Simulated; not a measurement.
C$_{4}$H$_{6}$O$_{2}$Zn

Input

```
crystal:
  periodic: [false, false, false]
  atoms:
    - {symbol: C, position_ang: [0.021896, -1.214596, 2.684641]}
    - {symbol: Zn, position_ang: [0.007391, -0.411286, 0.914097]}
    - {symbol: O, position_ang: [-0.066660, -1.154903, -0.909771]}
    - {symbol: C, position_ang: [-0.067626, -0.458719, -1.960457]}
    - {symbol: C, position_ang: [-0.018459, 0.929669, -2.053969]}
    - {symbol: C, position_ang: [0.040521, 1.777295, -0.950988]}
    - {symbol: O, position_ang: [0.059286, 1.448834, 0.265819]}
    - {symbol: H, position_ang: [-0.601441, -2.110488, 2.709396]}
    - {symbol: H, position_ang: [-0.347553, -0.513091, 3.434781]}
    - {symbol: H, position_ang: [1.037949, -1.504006, 2.962895]}
    - {symbol: H, position_ang: [-0.112848, -1.020677, -2.903728]}
    - {symbol: H, position_ang: [-0.027053, 1.375048, -3.039683]}
    - {symbol: H, position_ang: [0.074609, 2.856920, -1.153042]}
basis:
  gaussian: {orbitals: def2-TZVPP}
hamiltonian: {xc: pbe0, dispersion: d4}
output: {orbitals: {seedname: orbitals}}
```

Command:

```sh
dft run in.yaml --threads 4 --pin off --events-out ev --progress --plain --max-ram 11315MiB
```

Geometry: PBE0-D4/def2-TZVP.

Computed with RKS PBE0-D4/def2-TZVPP.

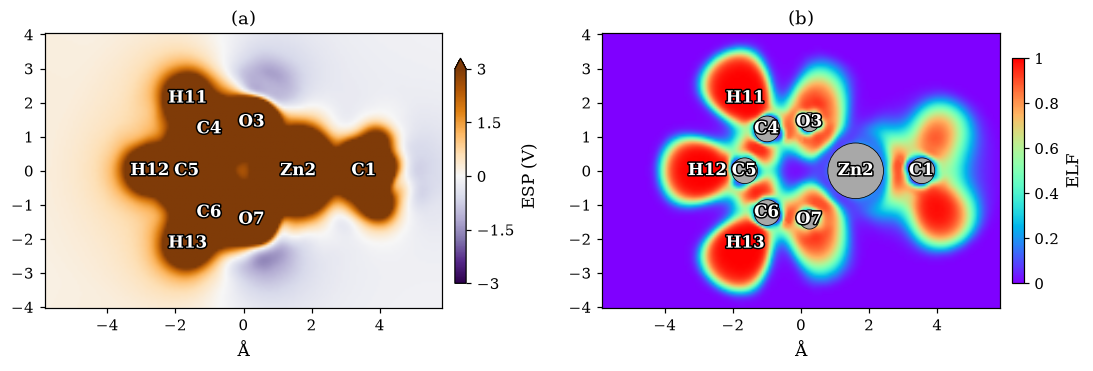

Figure 1. (a) molecular electrostatic potential; (b) electron localisation function on the plane of atoms C5, C6 and H13. Grey discs cover the atomic cores in the ELF map.

Interpret the plot.

Atoms in the plane: C, Zn, O and H.
C–O (1.26 Å): the ELF peaks at about 0.85 between the atoms: a polar covalent bond.
C–C (1.39 Å): the ELF peaks at about 0.95 between the atoms; localised, covalent bonding.
C–Zn (1.94 Å): the ELF peaks at about 0.90 in the valence shell of C, 0.7 Å from its nucleus, and is about 0.45 at the midpoint.
Zn–O (1.97 Å): the ELF peaks at about 0.90 in the valence shell of O, 0.6 Å from its nucleus, and is about 0.15 at the midpoint.
C–H (1.08 Å): the ELF climbs to about 1 towards the hydrogen, as it does in any bond to H (a covalent bond by its length).
The ELF also peaks beside O7 and O3, away from the bonds: lone-pair regions.
In this plane, outside the dense part of the molecule, the potential is most negative (−1.6 V) near O7.

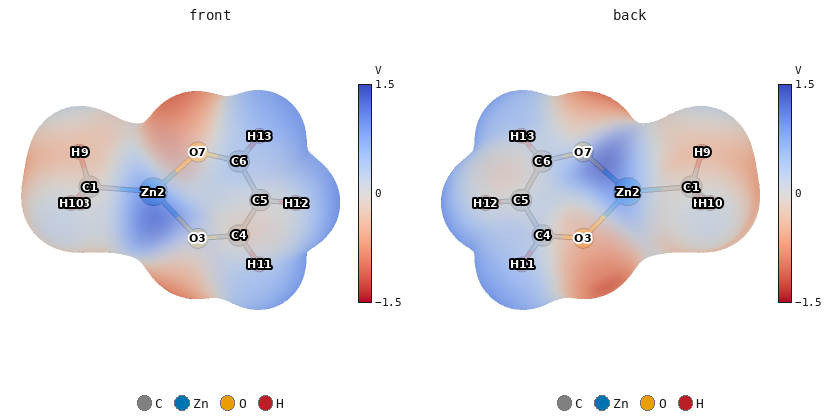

Figure 2. The molecular electrostatic potential painted on the density surface at 0.001 e/bohr³, seen from the front and from behind; the colour scale runs from red (negative) to blue (positive).

Describe the electrostatic potential map.

The most negative region (about −1.0 V) lies over O3 and O7, the most positive (about +1.2 V) over Zn2.

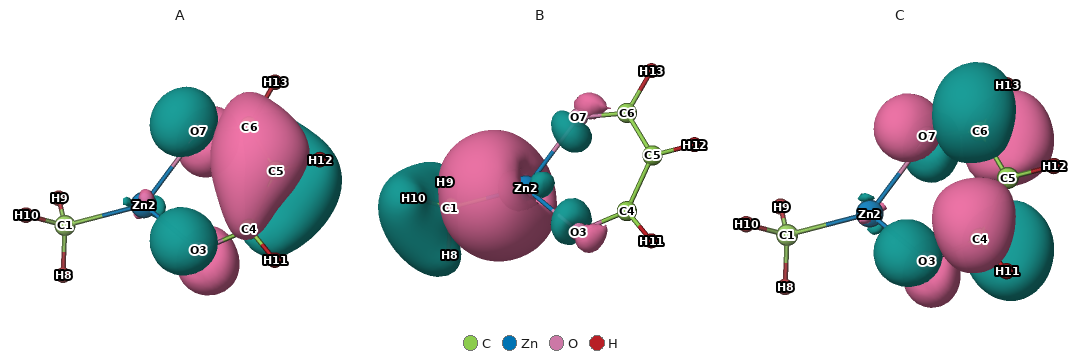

Figure 3. Three frontier orbitals at ±0.1 Å⁻³ᐟ² (teal and pink are the two phases), in no order.

Order the three orbitals by energy and name them.

B is the HOMO−1 (−7.64 eV). It lies mainly on C1 (about 45 %) and Zn2 (about 30 %). A is the HOMO (−7.26 eV). It lies mainly on C5 (about 40 %), O3 (about 15 %), O7 (about 15 %), C4 (about 10 %) and C6 (about 10 %). C is the LUMO (−1.75 eV). Its weight (Hirshfeld) is mainly on C4 (about 25 %), C6 (about 25 %), O3 (about 15 %) and O7 (about 15 %).

What is the HOMO–LUMO gap?

5.51 eV between the orbital energies.

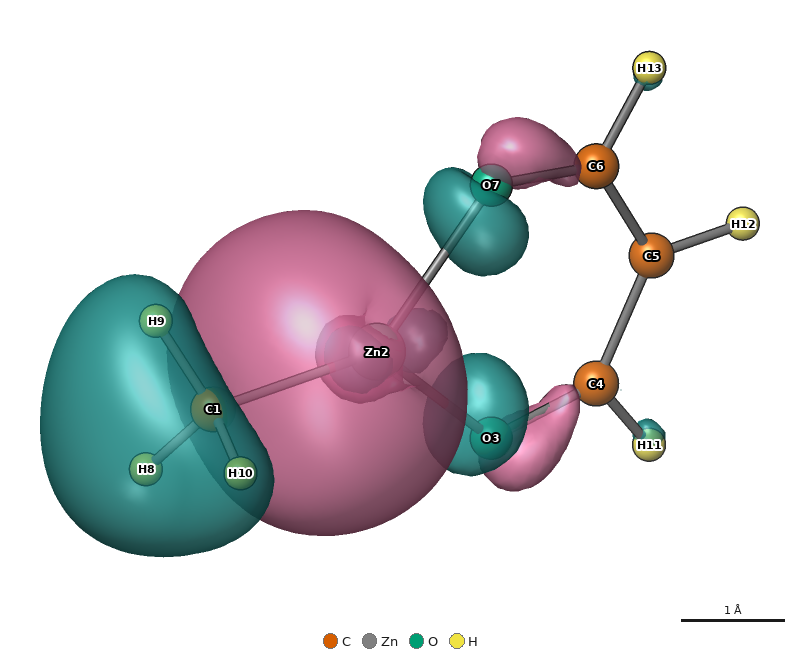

Figure 4. The HOMO−1 at ±0.08 Å⁻³ᐟ² (teal and pink are the two phases), seen at a tilt.

Describe this orbital and give its energy.

By Hirshfeld shares it lies mainly on C1 (about 45 %) and Zn2 (about 30 %). Its energy is −7.64 eV.
